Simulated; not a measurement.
**Single-point calculation of PaBr$_{2}$**

The run: single-point calculation of PaBr$_{2}$ (P-3m1, 3 atoms in the cell). Method and program: DFT, PBE, plane waves, PAW.

The structure was built on a prototype by a generator; it need not be a known phase. The run did not end well. Figures and captions count atoms from 1; the log counts them from 0 in places.

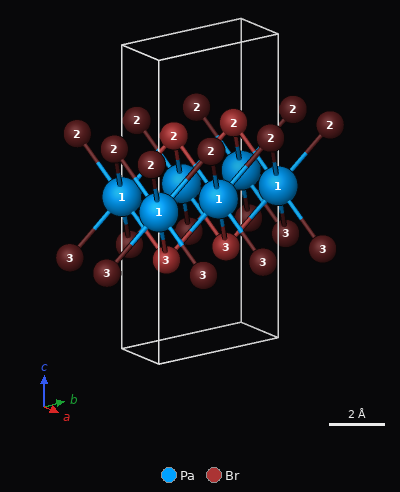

**Figure 1.** The structure (ball-and-stick view of the 1 × 2 repeat of the cell, with the vacuum cut short, seen slightly off an axis; neighbours outside the cell are drawn fainter; atoms are numbered from 1 in the order of the input).

### What the run reported

| quantity | value |
| --- | --- |
| outcome | stopped at the time limit |
| space group (tolerance 0.01 Å) | P-3m1 (164) |
| hardware | 2 threads of Intel Xeon (Sapphire Rapids), 64 GiB of memory available, shared host |
| wall time | 62 s (CPU time 2 min) |
| peak memory | 1.6 GiB |

### Diagnosis

Settings chosen away from the usual ones: crystal.symmetry = {"detect": false}. The run was cut off by its time limit, so the output is incomplete. The program warns: cancelled by the caller after 10 completed SCF iterations.

### Input
```yaml
crystal:
  lattice:
    - [3.552839344176, 0.0, 0.0]
    - [-1.776419672088, 3.076849127621, 0.0]
    - [0.0, 0.0, 12.4952705741]
  atoms:
    - { symbol: Pa, position: [0.0, 0.0, 0.0], spin: 2.0 }
    - { symbol: Br, position: [0.3333333333333, 0.6666666666667, 0.1694739097] }
    - { symbol: Br, position: [0.6666666666667, 0.3333333333333, 0.8305260903] }
  symmetry: { detect: false }
basis:
  ecutwfc: 420
  ecutrho_ratio: 4
kpoints:
  mp_grid: { grid: [12, 12, 4] }
hamiltonian:
  xc: pbe
scf:
  occupations: { method: gaussian, width: 0.05 }
output:
  forces: true
  stress: true
magnetization:
  spin_polarized: true
```

Command:
```bash
dft run input.yaml --threads 2 --pin off --max-ram 3072MiB --backend cpu --events-out ev --progress --plain --runs-dir out
```

### The program's output
```
band count auto-derived: 23 (N_el = 27.0; filled up to band 14; 19 by the electrons, moments and atoms)
Engine: dft, x86_64-unknown-linux-gnu
Pseudopotentials: kind: paw
Pseudopotential: Pa, paw, valence charge 13, recommended cutoff 420 eV (normal), Pa.paw
Pseudopotential: Br, paw, valence charge 7, recommended cutoff 420 eV (normal), Br.paw
Functional definition: PBE
  parameter kappa = 0.804
  parameter beta = 0.06672455060314922
  exchange = pbe_x(kappa = kappa, mu = beta*pi^2/3)
  correlation = pbe_c(beta = beta)
Crystal: 3 atoms, lattice volume = 136.593 Å³
Basis set: ecut = 420 eV, 2627 PW (Γ), exchange–correlation on 48×48×180 points (8 copies of the dense FFT grid, shifted against one another)
Bands: 23, of which v1, the nominal top of the filled ones, is band 14 counted from 1 (13 counted from 0)
Symmetry: 1 space group operations
k-points: 292 of 576 (time reversal used)
Non-local potential: Pa, projectors of the file, l = 0: 3, l = 1: 2, l = 2: 2, l = 3: 3
Non-local potential: Br, projectors of the file, l = 0: 2, l = 1: 2, l = 2: 2
PAW form: soft (Blöchl's): semilocal exchange-correlation on the pseudo side does not see the compensation charge
PAW one-centre angular grid: Pa, 590 points (default); XC on 64 Gauss nodes
PAW one-centre angular grid: Br, 110 points (default); XC on 64 Gauss nodes
Initial density: superposition of atomic densities (neutral atoms: chi_scale 0, normalization atom)
Starting moments: Σ|m| = 2 μB on 1 of 3 sites
Initial wavefunctions: pseudopotential atomic-orbital guess
Functional: x = pbe(κ = 0.804, μ = 0.2195149727645171), c = pbe(β = 0.06672455060314922)
SCF iter   1: F=—  HF=-19218.443601 eV  |F-HF|=—  |Δ(HF+E_count)|=         —  Δρ=2.69e-2 (↑2.69e-2 ↓1.94e-2)  dr2=2.67e0  dr2_m=5.23e-1  M=0.547 μB ∫|m|=0.735 μB  β_m=0.30  ethr=3.10e-3  ⟨swp⟩=7.1  Hψ=75943  notcnv=0
Mixer restart at iter 1: flushing history
preconditioner: auto → LDOS  [metal: Δε(μ)=0.024 eV  Ē_g=10.794 eV  σ=0.050 eV  W_gap=0.26  n_scr=14 (ndim 8)  ℏωp=15.8 eV  f_vac=0.387  D(μ)=1.82/eV (n_scr^D=6)]
spin=Collinear: LDOS preconditioning applied to the charge; magnetization (m = ρ↑ − ρ↓) channel mixes plain (no charge-response kernel on spin).
SCF iter   2: F=—  HF=-19217.906390 eV  |F-HF|=—  |Δ(HF+E_count)|=   5.37e-1  Δρ=1.96e-2 (↑1.96e-2 ↓1.21e-2)  dr2=3.31e-1  dr2_m=2.68e-1  M=0.517 μB ∫|m|=0.655 μB  β_m=0.38  ethr=3.10e-3  ⟨swp⟩=2.0  Hψ=26079  notcnv=0  defer=1453
SCF iter   3: F=—  HF=-19217.859101 eV  |F-HF|=—  |Δ(HF+E_count)|=   4.73e-2  Δρ=1.03e-2 (↑1.03e-2 ↓7.40e-3)  dr2=9.58e-2  dr2_m=8.36e-2  M=0.467 μB ∫|m|=0.576 μB  β_m=0.51  ethr=1.23e-3  ⟨swp⟩=2.2  Hψ=22007  notcnv=0  defer=1444
SCF iter   4: F=—  HF=-19217.860885 eV  |F-HF|=—  |Δ(HF+E_count)|=   1.78e-3  Δρ=3.58e-3 (↑3.05e-3 ↓3.58e-3)  dr2=4.05e-3  dr2_m=1.24e-2  M=0.267 μB ∫|m|=0.325 μB  β_m=0.75  ethr=3.55e-4  ⟨swp⟩=2.5  Hψ=25451  notcnv=0  defer=1444
SCF iter   5: F=—  HF=-19217.875649 eV  |F-HF|=—  |Δ(HF+E_count)|=   1.48e-2  Δρ=2.39e-3 (↑2.39e-3 ↓2.39e-3)  dr2=6.70e-4  dr2_m=6.98e-3  M=0.021 μB ∫|m|=0.048 μB  β_m=0.88  ethr=1.50e-5  ⟨swp⟩=2.0  Hψ=26268  notcnv=0  defer=1444
SCF iter   6: F=—  HF=-19217.878528 eV  |F-HF|=—  |Δ(HF+E_count)|=   2.88e-3  Δρ=2.62e-3 (↑2.62e-3 ↓2.33e-3)  dr2=1.49e-3  dr2_m=7.43e-3  M=-0.013 μB ∫|m|=0.028 μB  β_m=0.73  ethr=2.48e-6  ⟨swp⟩=3.2  Hψ=29367  notcnv=0  defer=1468
SCF iter   7: F=—  HF=-19217.878133 eV  |F-HF|=—  |Δ(HF+E_count)|=   3.95e-4  Δρ=6.16e-4 (↑6.16e-4 ↓5.14e-4)  dr2=1.38e-4  dr2_m=3.77e-4  M=-0.003 μB ∫|m|=0.006 μB  β_m=0.86  ethr=2.48e-6  ⟨swp⟩=2.1  Hψ=23063  notcnv=0  defer=1444
SCF iter   8: F=—  HF=-19217.878102 eV  |F-HF|=—  |Δ(HF+E_count)|=   3.06e-5  Δρ=1.44e-4 (↑1.44e-4 ↓1.26e-4)  dr2=2.11e-5  dr2_m=2.06e-5  M=-0.000 μB ∫|m|=0.001 μB  β_m=0.81  ethr=5.13e-7  ⟨swp⟩=2.0  Hψ=19373  notcnv=0  defer=1444
SCF iter   9: F=—  HF=-19217.878101 eV  |F-HF|=—  |Δ(HF+E_count)|=   1.16e-6  Δρ=3.06e-5 (↑3.04e-5 ↓3.06e-5)  dr2=1.96e-5  dr2_m=5.18e-7  M=0.000 μB ∫|m|=0.000 μB  β_m=0.58  ethr=7.83e-8  ⟨swp⟩=2.3  Hψ=20980  notcnv=0  defer=1444
SCF iter  10: F=—  HF=-19217.878098 eV  |F-HF|=—  |Δ(HF+E_count)|=   2.83e-6  Δρ=8.45e-6 (↑8.45e-6 ↓7.43e-6)  dr2=3.45e-7  dr2_m=6.07e-8  M=0.000 μB ∫|m|=0.000 μB  β_m=0.66  ethr=7.24e-8  ⟨swp⟩=2.0  Hψ=14910  notcnv=0  defer=1444
```

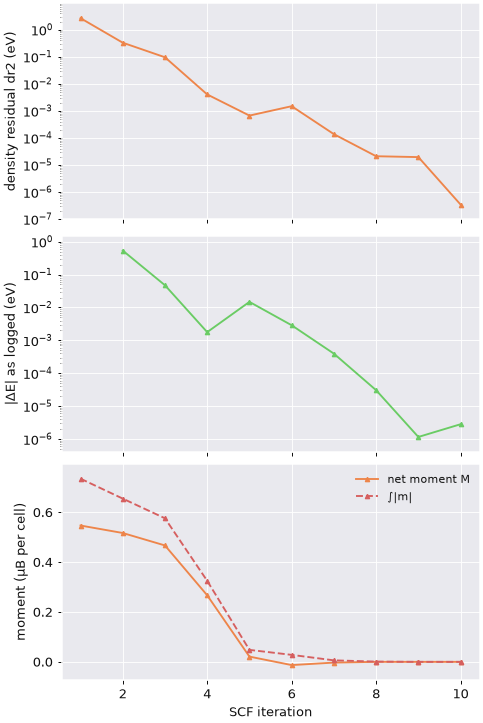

**Figure 2.** Convergence of the self-consistent field: density residual dr2, size of the energy change and magnetic moment against the SCF iteration. The run ended after 10 iterations. The net moment goes from 0.5 to 0.0 μB per cell, and ∫|m| falls to zero.

```
Error: SIGTERM received: cancelled by the caller after 10 completed SCF iterations
```
